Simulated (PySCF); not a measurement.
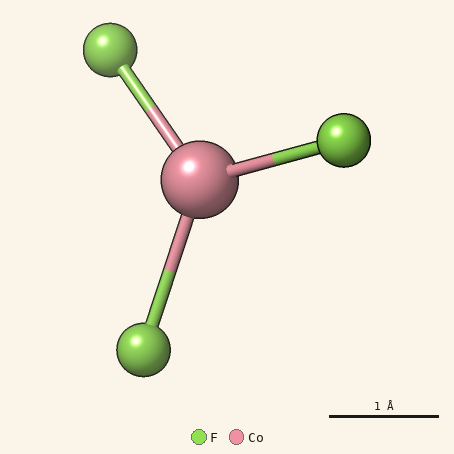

Ball-and-stick drawing of a structure. Every bond is drawn as one stick, whatever its order.

The species is neutral and a spin singlet. The computed structure is the end point of a PBE0-D3(BJ)/def2-SVP optimisation. No frequency run is at hand to confirm it as a minimum. Other spin states may lie lower.

Description:

The molecule is CoF3. As SMILES it reads `[F][Co]([F])[F]`. All atoms lie on one plane. Coordination: 1 Co trigonal planar.

Timing: the PBE0-D3(BJ)/def2-SVP geometry optimisation behind this (4 atoms in its input) needed 9.9 s on one thread of Intel Xeon 6975P-C, with a peak memory of 0.32 GiB. The host was shared with other jobs, which can slow a run.
